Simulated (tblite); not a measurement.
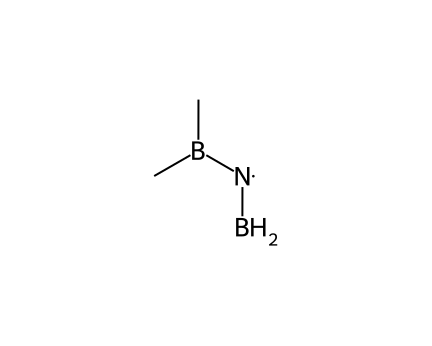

(Drawn from a calculation with tblite.)

Skeletal drawing of a molecule. Charge 0, doublet.

Q: Transcribe the drawing into SMILES.

A: B[N]B(C)C

Q: What is the molecular formula?

A: C2H8B2N.
